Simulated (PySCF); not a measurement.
Run report: H2O, excited-state calculation

The run: excited-state calculation of H2O (water). Method and program: TDDFT B3LYP/def2-SVPD, vertical, gas phase, core orbitals frozen in the response (PySCF 2.14.0).

The geometry comes from this level: PBE0-D3(BJ)/def2-SVP.

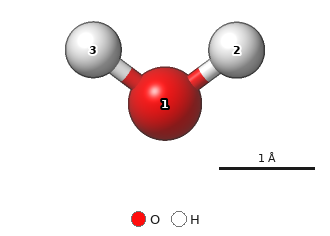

The input geometry (ball-and-stick view, seen at a tilt; atoms are numbered from 1 in the order of the input).

## Input file
```
{"job": {"kind": "uv", "xc": "B3LYP", "basis": "def2-SVPD", "nstates": 6, "ntriplets": 0}, "charge": 0, "multiplicity": 1}
O      0.010306     0.397155    -0.004969
H     -0.743881    -0.196774     0.068602
H      0.756486    -0.205453    -0.088708
```

The first line tells a small driver script what to run in PySCF; the rest is the geometry in Å.

Run as:
```bash
OMP_NUM_THREADS=1 python <driver script> task.json out
```

## Output
```
coarse grid: 2328 points
cycle   1  E = -76.2831623173  dE =  2.314e-03  |g| = 6.487e-01  |ddm| = 1.379e+00
cycle   2  E = -76.1147995154  dE =  1.684e-01  |g| = 1.133e+00  |ddm| = 9.897e-01
cycle   3  E = -76.3641144816  dE = -2.493e-01  |g| = 3.222e-02  |ddm| = 6.236e-01
cycle   4  E = -76.3643301704  dE = -2.157e-04  |g| = 6.031e-03  |ddm| = 2.608e-02
cycle   5  E = -76.3643363156  dE = -6.145e-06  |g| = 8.958e-04  |ddm| = 3.316e-03
final grid: 21952 points
cycle   6  E = -76.3802924268  dE = -8.933e-06  |g| = 5.491e-04  |ddm| = 9.269e-03
cycle   7  E = -76.3802924805  dE = -5.379e-08  |g| = 2.683e-04  |ddm| = 6.126e-04
cycle   8  E = -76.3802924831  dE = -2.609e-09  |g| = 2.435e-04  |ddm| = 2.773e-04
cycle   9  E = -76.3802924940  dE = -1.086e-08  |g| = 5.969e-06  |ddm| = 1.371e-04
cycle  10  E = -76.3802924940  dE = -1.040e-11  |g| = 1.285e-06  |ddm| = 5.636e-06
```

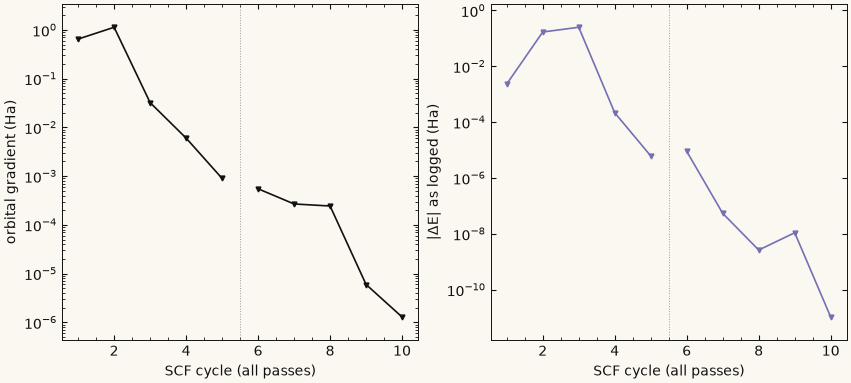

Convergence of the self-consistent field: orbital gradient and size of the energy change against the SCF cycle. The dotted line marks the change from a coarse to the final integration grid. The first 5 cycles use a coarse grid, the final grid takes over at cycle 6, and the field converges after 10 cycles in all.

```
converged SCF energy = -76.3802924940

Static polarisability (au): isotropic 9.653, principal 9.216 9.621 10.123

Singlet excitations
state   eV       nm        f      main configurations
  1   7.3695    168.2   0.05222   H->L 1.00
  2   9.1641    135.3   0.00000   H->L+1 0.99
  3   9.5459    129.9   0.09917   H-1->L 0.97
  4  10.6938    115.9   0.00567   H->L+3 0.99
  5  11.0834    111.9   0.00097   H->L+2 0.91
  6  11.3774    109.0   0.01618   H-1->L+1 0.99
```

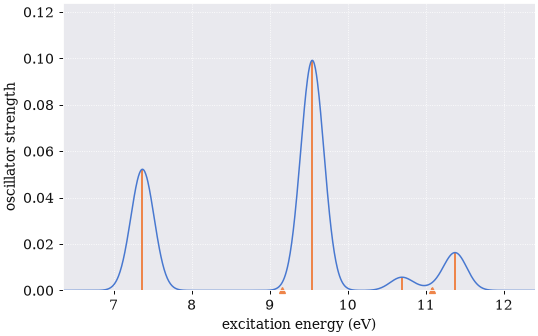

Computed excitations as sticks (degenerate states added up, dark ones marked on the axis), with a Gaussian envelope of 0.35 eV full width at half maximum, scaled to the tallest. Of the 6 states the lowest lies at 7.37 eV (f = 0.052); the strongest line is at 9.55 eV, or 130 nm (f = 0.099).

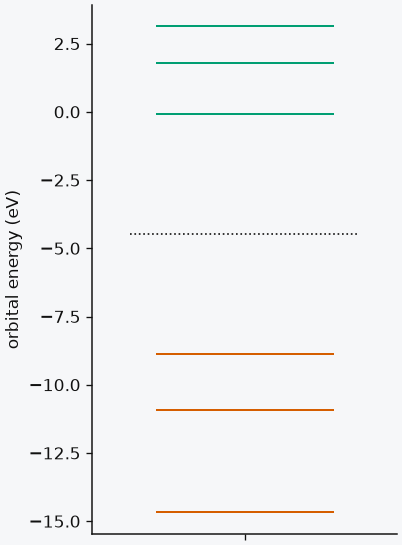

Orbital energies near the frontier; the dotted line parts filled from empty levels, and levels within 0.02 eV of each other stand side by side. Highest filled −8.87 eV, lowest empty −0.09 eV, 8.78 eV apart.

## Key numbers

- outcome: converged
- total energy: −76.380292 hartree
- HOMO: −8.87 eV
- LUMO: −0.09 eV
- dipole moment: 1.91 D
- mean polarisability: 9.65 a.u.
- lowest excitation: 7.37 eV
- hardware: 1 CPU thread, shared host
- peak memory: 0.36 GiB

Run time: the TDDFT B3LYP/def2-SVPD run behind this (3 atoms in its input) took 0.35 s of wall time on one thread of Intel Xeon 6975P-C. The machine was shared with other jobs.
